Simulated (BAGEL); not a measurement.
# C4N2 (2-butynedinitrile): RI-MP2/cc-pVDZ (density fitting with cc-pvqz-jkfit)

Aim: the energy change on altering one bond length of C4N2 (2-butynedinitrile) at RI-MP2/cc-pVDZ (density fitting with cc-pvqz-jkfit), from 2 runs. 

The results are computed with BAGEL 1.2.2.

1 further run of the same task is left out (set aside as unsound or not needed). Runs told in other sessions of the task aren't counted.

### 1 The system as given

The species is C4N2 (6 atoms), meant as a singlet with charge 0. As SMILES, `N#CC#CC#N`. The shape is that of a PBE0-D4/def2-TZVP optimisation.

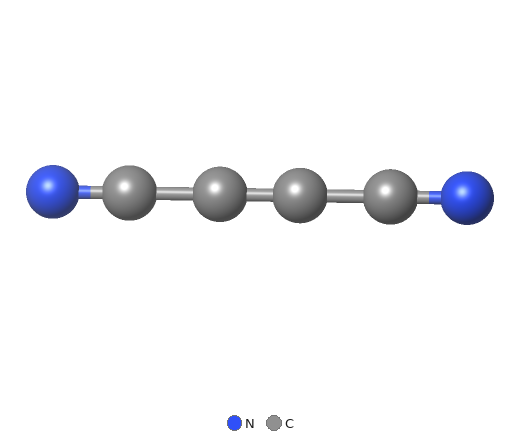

Viewed from a chosen angle; nitrogen blue, carbon grey.

### 2 The energy at RI-MP2/cc-pVDZ (density fitting with cc-pvqz-jkfit)

The input, mp2.json:

```json
{ "bagel" : [

{
  "title" : "molecule",
  "basis" : "cc-pvdz.json",
  "df_basis" : "cc-pvqz-jkfit",
  "angstrom" : true,
  "geometry" : [
    { "atom" : "N", "xyz" : [    0.017130,   -3.020460,    0.788950 ] },
    { "atom" : "C", "xyz" : [    0.010700,   -1.902840,    0.497280 ] },
    { "atom" : "C", "xyz" : [    0.003160,   -0.583760,    0.152900 ] },
    { "atom" : "C", "xyz" : [   -0.003500,    0.583960,   -0.152150 ] },
    { "atom" : "C", "xyz" : [   -0.010740,    1.902850,   -0.497210 ] },
    { "atom" : "N", "xyz" : [   -0.016750,    3.020250,   -0.789760 ] }
  ]
},
{ "title" : "hf" },
{ "title" : "mp2", "ncore" : 6 }

]}
```

The basis set cc-pVDZ is read from a file made from the Basis Set Exchange's data (not shown).

Started as:

```console
$ BAGEL_NUM_THREADS=1 BAGEL mp2.json > mp2.out
```

Standard output:

```text
* using 1 threads per process

  ===============================================================
  ===============================================================

  *** Geometry ***

  { "atom" : "N", "xyz" : [      0.032371,     -5.707842,      1.490899 ] },
  { "atom" : "C", "xyz" : [      0.020220,     -3.595846,      0.939723 ] },
  { "atom" : "C", "xyz" : [      0.005972,     -1.103147,      0.288939 ] },
  { "atom" : "C", "xyz" : [     -0.006614,      1.103524,     -0.287522 ] },
  { "atom" : "C", "xyz" : [     -0.020296,      3.595865,     -0.939591 ] },
  { "atom" : "N", "xyz" : [     -0.031653,      5.707445,     -1.492430 ] },

  Number of auxiliary basis functions:      636

  Since a DF basis is specified, we compute 2- and 3-index integrals:
    o Being stored without compression. Storage requirement is 0.036 GB

  Number of basis functions:       84
  Number of electrons      :       38

    * METHOD: MOLECULE                             0.68

  *** RHF ***

  === Nuclear Repulsion ===
   144.3525905111

      * DIIS with orbital gradients will be used.

  === RHF iteration (cc-pvdz.json) ===
      0       -260.01342652          0.02082745           0.15
      1       -260.05107444          0.02276207           0.13
      2       -260.28395470          0.00214240           0.14
      3       -260.28841065          0.00038281           0.14
      4       -260.28856864          0.00013184           0.13
      5       -260.28858840          0.00004068           0.13
      6       -260.28858972          0.00000989           0.14
      7       -260.28858980          0.00000181           0.13
      8       -260.28858981          0.00000052           0.13
      9       -260.28858981          0.00000026           0.13
     10       -260.28858981          0.00000004           0.13
     11       -260.28858981          0.00000003           0.14
     12       -260.28858981          0.00000001           0.13
    * SCF iteration converged.

    * Permanent dipole moment:
           (    0.000265,    -0.000140,    -0.000563) a.u.

    * METHOD: HF                                   2.08

  *** RHF ***

  === Nuclear Repulsion ===
   144.3525905111

      * DIIS with orbital gradients will be used.

  === RHF iteration (cc-pvdz.json) ===
      0       -260.28858981          0.00000001           0.13
    * SCF iteration converged.

    * Permanent dipole moment:
           (    0.000265,    -0.000140,    -0.000563) a.u.

  === DF-MP2 calculation ===

    * freezing 6 orbitals
    * 3-index integral transformation done
    * assembly done

      MP2 correlation energy:   -0.7981099298      0.10

      MP2 total energy:       -261.0866997363

    * METHOD: MP2                                  0.40

  ===============================================================
```

Run time: 3.6 s. Hardware: 1 thread of Arm Neoverse N1, shared host; peak memory 0.14 GiB.

### 3 The distorted shape at the same level

The input, calc.json:

```json
{ "bagel" : [

{
  "title" : "molecule",
  "basis" : "cc-pvdz.json",
  "df_basis" : "cc-pvqz-jkfit",
  "angstrom" : true,
  "geometry" : [
    { "atom" : "N", "xyz" : [    0.018031,   -3.188032,    0.832823 ] },
    { "atom" : "C", "xyz" : [    0.011601,   -2.070412,    0.541153 ] },
    { "atom" : "C", "xyz" : [    0.004061,   -0.751332,    0.196773 ] },
    { "atom" : "C", "xyz" : [   -0.002599,    0.416388,   -0.108277 ] },
    { "atom" : "C", "xyz" : [   -0.009839,    1.735278,   -0.453337 ] },
    { "atom" : "N", "xyz" : [   -0.016750,    3.020250,   -0.789760 ] }
  ]
},
{
  "title" : "hf"
},
{
  "title" : "mp2",
  "ncore" : 6
}

]}
```

The basis set cc-pVDZ is read from a file made from the Basis Set Exchange's data (not shown).

Started as:

```console
$ BAGEL_NUM_THREADS=1 BAGEL calc.json > calc.out
```

Standard output:

```text
* using 1 threads per process

  ===============================================================
  ===============================================================

  *** Geometry ***

  { "atom" : "N", "xyz" : [      0.034074,     -6.024507,      1.573807 ] },
  { "atom" : "C", "xyz" : [      0.021923,     -3.912512,      1.022631 ] },
  { "atom" : "C", "xyz" : [      0.007674,     -1.419812,      0.371847 ] },
  { "atom" : "C", "xyz" : [     -0.004911,      0.786859,     -0.204614 ] },
  { "atom" : "C", "xyz" : [     -0.018593,      3.279200,     -0.856683 ] },
  { "atom" : "N", "xyz" : [     -0.031653,      5.707445,     -1.492430 ] },

  Number of auxiliary basis functions:      636

  Since a DF basis is specified, we compute 2- and 3-index integrals:
    o Being stored without compression. Storage requirement is 0.036 GB

  Number of basis functions:       84
  Number of electrons      :       38

    * METHOD: MOLECULE                             0.68

  *** RHF ***

  === Nuclear Repulsion ===
   140.7543715236

      * DIIS with orbital gradients will be used.

  === RHF iteration (cc-pvdz.json) ===
      0       -259.93462178          0.02145865           0.14
      1       -259.86577252          0.02761999           0.15
      2       -260.21454362          0.00279546           0.13
      3       -260.21895076          0.00220693           0.14
      4       -260.22163225          0.00039938           0.14
      5       -260.22177121          0.00017157           0.13
      6       -260.22180193          0.00008222           0.15
      7       -260.22180940          0.00004748           0.13
      8       -260.22181071          0.00001839           0.15
      9       -260.22181097          0.00000609           0.14
     10       -260.22181100          0.00000285           0.13
     11       -260.22181100          0.00000190           0.15
     12       -260.22181101          0.00000063           0.13
     13       -260.22181101          0.00000026           0.14
     14       -260.22181101          0.00000025           0.14
     15       -260.22181101          0.00000006           0.13
     16       -260.22181101          0.00000002           0.15
     17       -260.22181101          0.00000001           0.13
     18       -260.22181101          0.00000001           0.14
    * SCF iteration converged.

    * Permanent dipole moment:
           (   -0.000306,     0.100781,    -0.026935) a.u.

    * METHOD: HF                                   2.96

  *** RHF ***

  === Nuclear Repulsion ===
   140.7543715236

      * DIIS with orbital gradients will be used.

  === RHF iteration (cc-pvdz.json) ===
      0       -260.22181101          0.00000001           0.14
    * SCF iteration converged.

    * Permanent dipole moment:
           (   -0.000306,     0.100781,    -0.026936) a.u.

  === DF-MP2 calculation ===

    * freezing 6 orbitals
    * 3-index integral transformation done
    * assembly done

      MP2 correlation energy:   -0.8455374075      0.11

      MP2 total energy:       -261.0673484137

    * METHOD: MP2                                  0.41

  ===============================================================
```

It took 4.5 s on 1 thread of Arm Neoverse N1, shared host; peak memory 0.14 GiB.

### 4 Outcome

Level: RI-MP2/cc-pVDZ (density fitting with cc-pvqz-jkfit), 6 core orbitals frozen.

```
                                                         quantity          value
                                        first shape: total energy  -261.08670 Eh
         first shape: correlation energy (6 core orbitals frozen)     -798.1 mEh
                                    distorted shape: total energy  -261.06735 Eh
     distorted shape: correlation energy (6 core orbitals frozen)     -845.5 mEh
energy change with the C5–N6 bond stretched from 1.155 to 1.328 Å       0.527 eV
```

What this shows: With the C5–N6 bond stretched from 1.155 to 1.328 Å the energy rises by 0.53 eV (50.8 kJ/mol). The first shape isn't relaxed at this level, so the change isn't measured from a minimum.
